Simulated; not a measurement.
# A junction under bias: H₂, between Al electrodes, with vacuum outside

H₂, between Al electrodes, with vacuum outside, with density and current solved together under bias (PBE). The electrodes are Al atomic chains, not bulk metal. Left: how the bias changes the potential energy of an electron, averaged over planes. Right: the current.

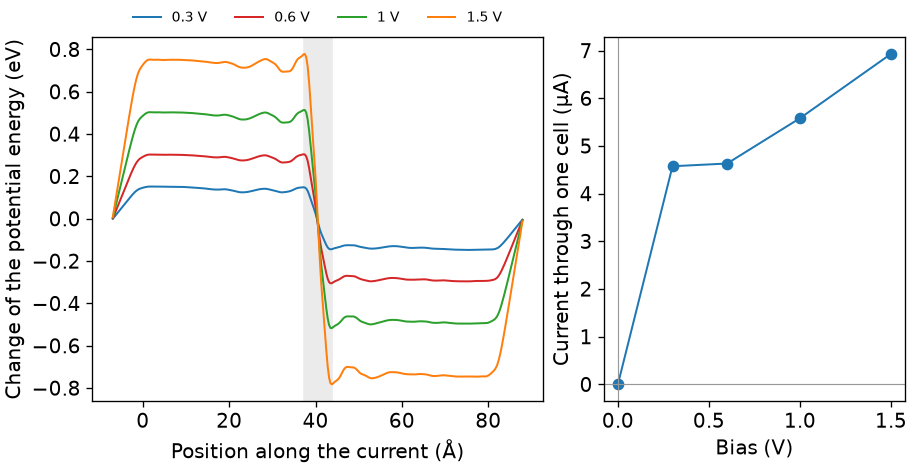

At 1.5 V about 104 % of the voltage drops across the shaded range, which begins 1 Å inside each electrode's last atomic plane. The current is 4.6 μA at 0.3 V and 6.9 μA at 1.5 V. The slopes at both ends only join the periodic cell.

Unless a measurement is named, the values are calculated.

The run (SCF and current under bias, PBE, Al17H, 36 atoms, k-mesh 1×1×1, cutoff 340 eV) took 8.4 min on 4 threads of Arm Neoverse V1, shared host.
